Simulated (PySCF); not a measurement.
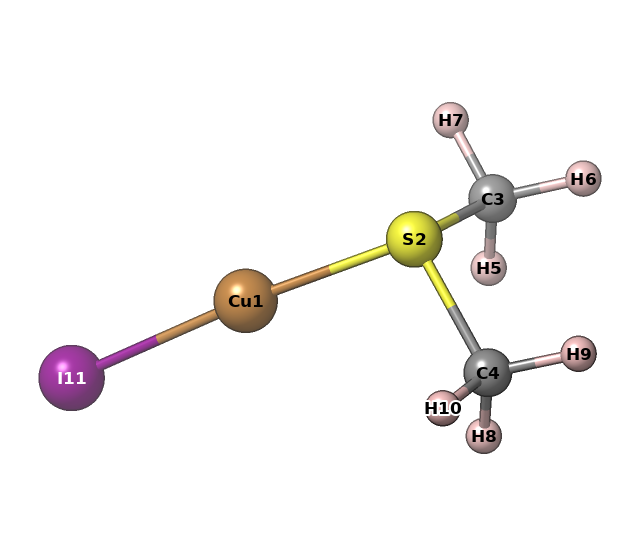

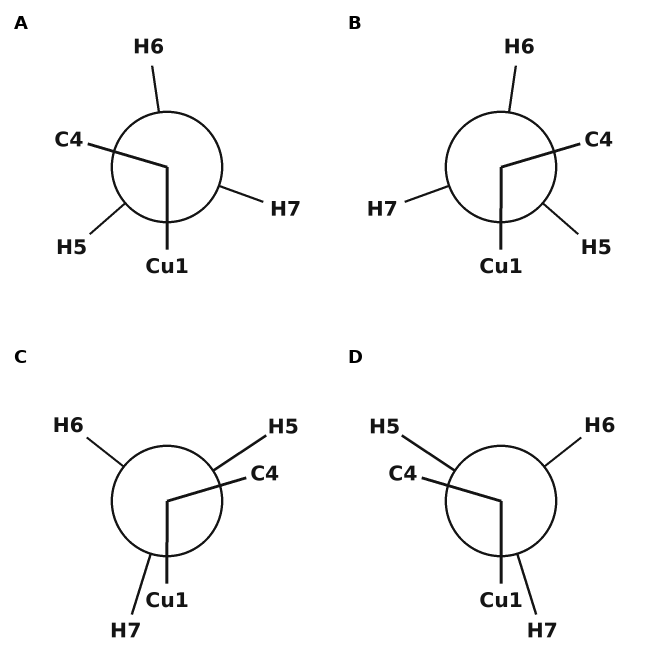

Depth is shown by fading: the farther an atom, the more it takes the colour of the background. Bonds that would overlap in a projection are set slightly apart. Charge 0, singlet. Computed geometry: PBE0-D3(BJ)/def2-SVP optimisation. No frequency run is at hand to confirm it as a minimum.

**Which Newman projection shows the view along S2–C3, with S2 in front?**

B. The torsion angle Cu1–S2–C3–H5 is −49°, synclinal (gauche).

Timing: the PBE0-D3(BJ)/def2-SVP geometry optimisation behind this (11 atoms in its input) took 3.5 min of wall time on one thread of Intel Xeon at 2.5 GHz, with a peak memory of 0.52 GiB. The host was shared, so the time is rough.
